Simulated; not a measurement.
C$_{5}$H$_{5}$NO$_{3}$ (SMILES CC(=O)OC(=O)CC#N)

Input file:

```
crystal:
  periodic: [false, false, false]
  atoms:
    - symbol: C
      position_ang: [-0.556200, 1.248975, 1.997802]
    - symbol: C
      position_ang: [0.790789, 1.018015, 1.380875]
    - symbol: C
      position_ang: [1.532025, 0.084172, -0.724510]
    - symbol: C
      position_ang: [1.640891, -1.328721, -1.283756]
    - symbol: C
      position_ang: [2.319797, -1.395698, -2.573462]
    - symbol: N
      position_ang: [2.849633, -1.474580, -3.598832]
    - symbol: O
      position_ang: [1.830558, 1.507666, 1.688166]
    - symbol: O
      position_ang: [0.687998, 0.058456, 0.359541]
    - symbol: O
      position_ang: [2.055260, 1.061255, -1.156689]
    - symbol: H
      position_ang: [-0.451333, 1.883038, 2.885753]
    - symbol: H
      position_ang: [-1.210127, 1.740957, 1.260092]
    - symbol: H
      position_ang: [-1.024060, 0.288268, 2.259350]
    - symbol: H
      position_ang: [0.630935, -1.762484, -1.359745]
    - symbol: H
      position_ang: [2.181895, -1.941318, -0.541990]
basis:
  gaussian:
    orbitals: def2-SVPD
output: {forces: true, orbitals: {seedname: orbitals}}
hamiltonian:
  xc: pbe0
```

Launched as:

```sh
dft run input.yaml --threads 4 --pin off --max-ram 7830MiB --events-out events.jsonl --progress --plain --runs-dir runs
```

Geometry: B3LYP-D3(BJ)/def2-SVP.

Computed with isolated molecule in a Gaussian basis; Kohn-Sham density functional theory, functional PBE0.

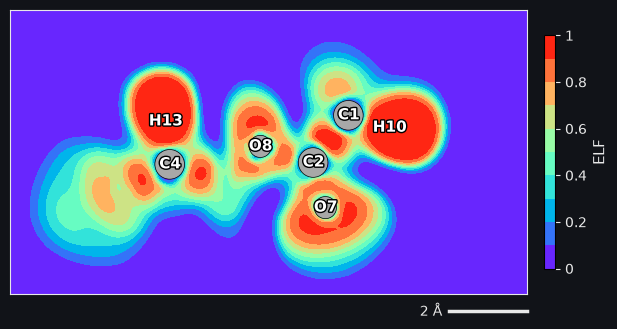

Figure 1. ELF on the plane of atoms C1, C2 and O8. Grey discs cover the atomic cores.

Q: Describe what can be read from this map.

A:
- The section cuts through C, O and H sites.
- C–O (1.19 Å): the ELF peaks at about 0.85 between the atoms: a short, multiple covalent bond.
- C–H (1.10 Å): the ELF climbs to about 1 towards the hydrogen, as it does in any bond to H; a covalent bond by its length.
- C–C (1.50 Å): the ELF peaks at about 0.95 between the atoms; a covalent bond.
- The ELF also peaks beside O7 and O8, away from the bonds: lone-pair regions.

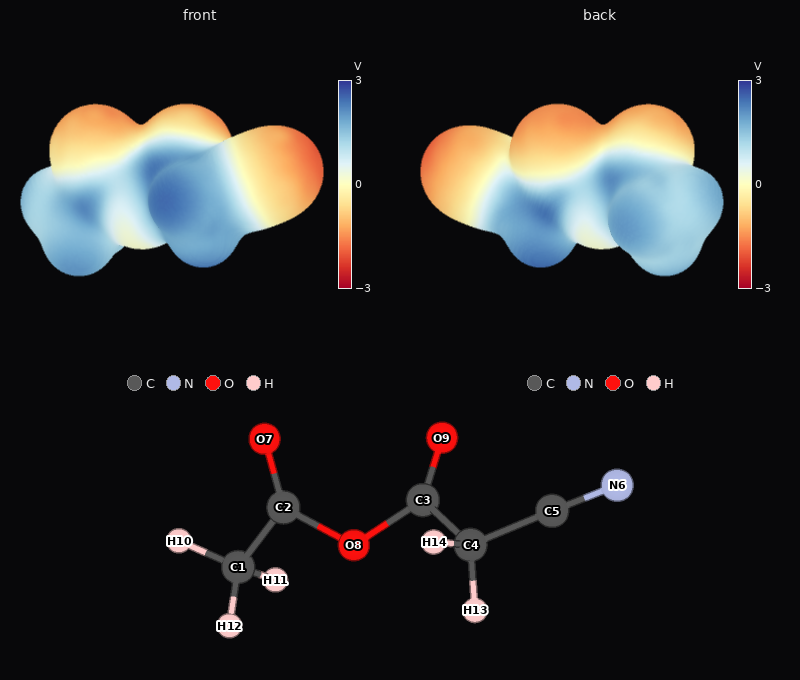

Figure 2. The molecular electrostatic potential painted on the density surface at 0.004 e/bohr³, seen from the front and from behind; the colour scale runs from red (negative) to blue (positive). The bare structure is drawn below in the same view.

Q: Where is the surface potential most negative and most positive?

A: The most negative region (about −1.9 V) lies over N6, the most positive (about +2.5 V) over C3, H13 and H14. N6 is a likely acceptor of a hydrogen bond.

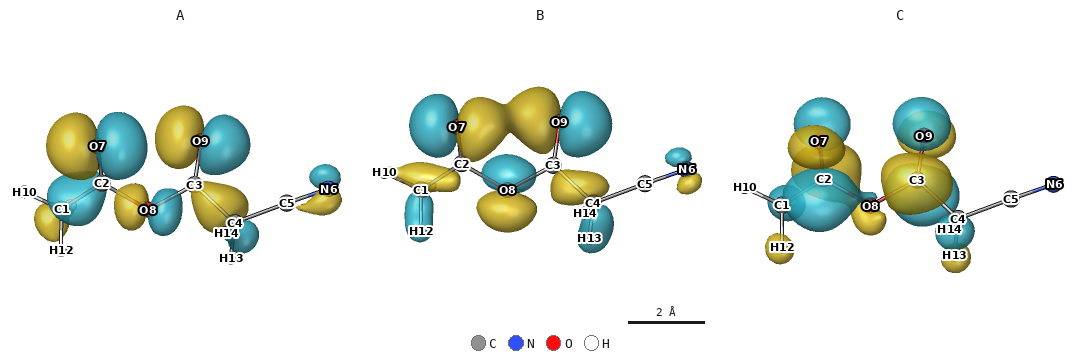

Figure 3. Three frontier orbitals at ±0.1 Å⁻³ᐟ² (yellow and cyan are the two phases), in no order.

Q: Which picture is the HOMO−1, the HOMO and the LUMO?

A: B is the HOMO−1 (−9.41 eV). Its weight (Hirshfeld) is mainly on O9 (about 35 %), O7 (about 25 %), O8 (about 15 %) and C3 (about 5 %); largely a combination of lone pairs on O9, O7 and O8. A is the HOMO (−8.81 eV). By Hirshfeld shares it lies mainly on O7 (about 40 %), O9 (about 25 %), O8 (about 5 %), C2 (about 5 %) and C1 (about 5 %); largely a combination of lone pairs on O7, O9 and O8. C is the LUMO (−1.54 eV). Its weight (Hirshfeld) is mainly on C3 (about 25 %), C2 (about 20 %), O9 (about 15 %), O7 (about 15 %) and O8 (about 5 %).

Q: What is the HOMO–LUMO gap?

A: 7.27 eV between the orbital energies.

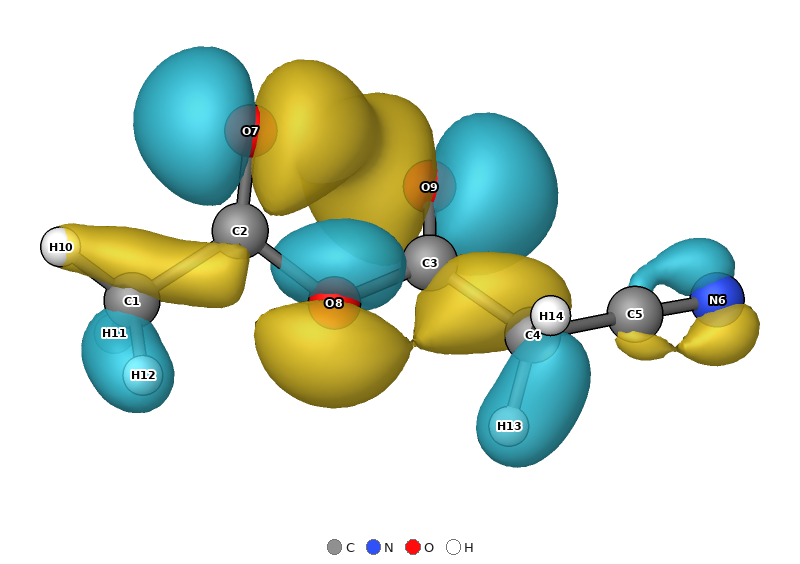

Figure 4. The HOMO−1 at ±0.08 Å⁻³ᐟ² (yellow and cyan are the two phases), seen at a tilt.

Q: What is the character of this orbital?

A: By Hirshfeld shares it lies mainly on O9 (about 35 %), O7 (about 25 %), O8 (about 15 %) and C3 (about 5 %); largely a combination of lone pairs on O9, O7 and O8. Its energy is −9.41 eV.

Cost: the run behind this (14 atoms in its input) took 6.3 s of wall time on 4 threads of Arm Neoverse V1. The host was shared, and the program was a development build.
